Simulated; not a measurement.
# AlHO2: single-point calculation

System: AlHO2.
Method: PBE0/def2-SVP, RKS, dispersion D4.

The geometry was optimised with r2SCAN/def2-SVP.

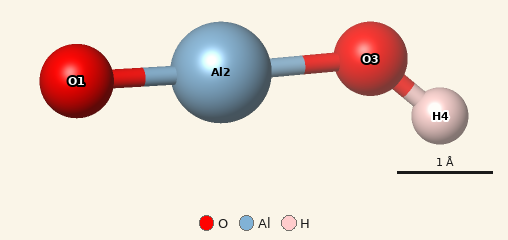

The input geometry (ball-and-stick view, seen at a tilt; atoms are numbered from 1 in the order of the input). Sticks mark near contacts. Bond lengths as drawn: Al–O 1.61 to 1.67 Å and H–O 0.96 Å.

Results in brief:

```csv
quantity,value
outcome,converged
total energy,−393.029983 hartree
SCF energy,−393.028351 hartree
dispersion energy,−0.001632 hartree
basis functions,51
SCF solution under orbital rotations,stable
hardware,"1 thread of Arm Neoverse V1, 24 GiB of memory available, shared host"
wall time,0.77 s
peak memory,0.086 GiB
```

Input file:
```yaml
crystal:
  periodic: [false, false, false]
  atoms:
    - {symbol: O, position_ang: [0.114399, 0.273710, -0.263888]}
    - {symbol: Al, position_ang: [-0.239106, -1.036544, 0.598688]}
    - {symbol: O, position_ang: [-0.620680, -2.370824, 1.535634]}
    - {symbol: H, position_ang: [-0.601213, -3.321343, 1.412967]}
basis:
  gaussian:
    orbitals: def2-SVP
hamiltonian:
  xc: pbe0
  dispersion: d4
```

Launched with:
```bash
dft run molecule.yaml --threads 1 --pin off --max-ram 3480MiB --events-out events.jsonl --progress --plain --runs-dir runs
```

What the program printed:
```
Functional definition: PBE0
  name "PBE0"
  parameter a = 0.25
  parameter kappa = 0.804
  parameter beta = 0.06672455060314922
  exchange = (1 - a)*pbe_x(kappa = kappa, mu = beta*pi^2/3) + a*exact_x
  correlation = pbe_c(beta = beta)
467 factors; integrals over basis functions are off by at most 9.7e-4 eV
mean field evaluation 1: about -10681.7400 eV, gradient 8.1e1 eV
mean field evaluation 2: about -10558.6912 eV, gradient 1.9e2 eV
mean field evaluation 4: about -10694.3678 eV, gradient 1.3e1 eV
mean field evaluation 8: about -10694.8462 eV, gradient 1.8e-1 eV
mean field evaluation 16: about -10694.8462 eV, gradient 2.5e-5 eV
mean field -10694.84623182 eV, -393.0283497923 hartree, gradient 2.5e-5 eV, S^2 0.000000; 0 other end points of the search recorded, 0 dependent functions left out
reference -10694.84625435 eV, -393.0283506202 hartree; 15, 15 occupied and 36, 36 virtual orbitals, 467 factors
Total energy: -10694.89067090 eV, -393.0299828984 hartree
```
